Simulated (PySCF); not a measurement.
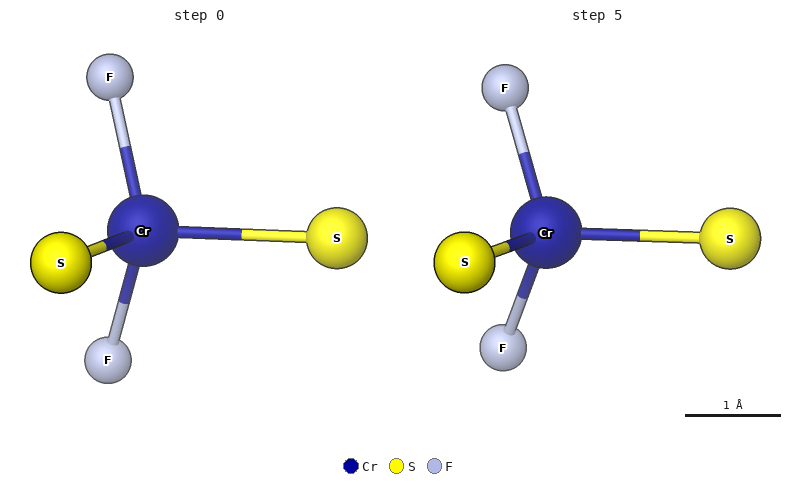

The structure of CrS$_{2}$F$_{2}$ before (left) and after (right) a relaxation, at one scale.

The picture is a ball-and-stick view, seen at a tilt.

The start comes from GFN2-xTB.

All numbers below come from PySCF, PBE0-D3(BJ)/def2-SVP geometry optimisation, gas phase. 

Question: Summarise the run.

Answer: The largest moves after the best rigid fit, 0.14 Å, are those of F atoms. Largest moves by element: F 0.14 Å, Cr 0.11 Å, S 0.06 Å. Near-neighbour distances that change, for instance: Cr–S 2.068 → 1.956 Å, Cr–F 1.698 → 1.685 Å. Among the angles between lasting bonds that change: F–Cr–F 126.2° → 111.3°, S–Cr–F 105.8° → 109.4°, S–Cr–F 106.0° → 109.5°. After 5 geometry steps the energy has fallen by 10.2 kcal/mol. The largest force component goes from 3 to 0.0053 eV/Å. The run took of the order of 23 core-seconds on a shared host.
